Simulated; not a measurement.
# Relaxation around As on the N site in AlN

As on the N site in AlN, a crystal with space group F4̄3m: charge state +1, in a supercell of 54 atoms whose total spin moment was set to 1 μB. The atoms were relaxed with r²SCAN.

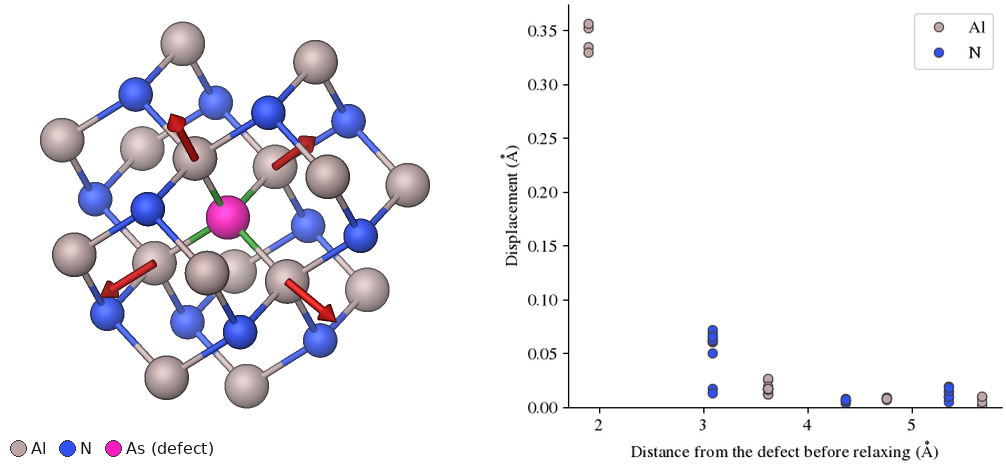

Left: the surroundings of the defect before relaxing, with arrows 4 times as long as the displacements. Right: how far each other atom moves.

The nearest neighbours of the As atom are four Al. Their distance from it grows from 1.89 to 2.23 Å on average. They don't all do so alike: afterwards they lie between 2.20 and 2.27 Å away. The largest displacement of another atom is 0.36 Å; beyond 4.6 Å, half the shortest distance between a defect and its periodic image, no atom moves by more than 0.02 Å.

Cost of the run (relaxation of atoms, r2SCAN, spin-polarised, Al27AsN26, 54 atoms, charge +1, k-mesh 1×1×1, cutoff 500 eV): 2.7 min of wall time on 4 threads of Arm Neoverse V1, shared host.
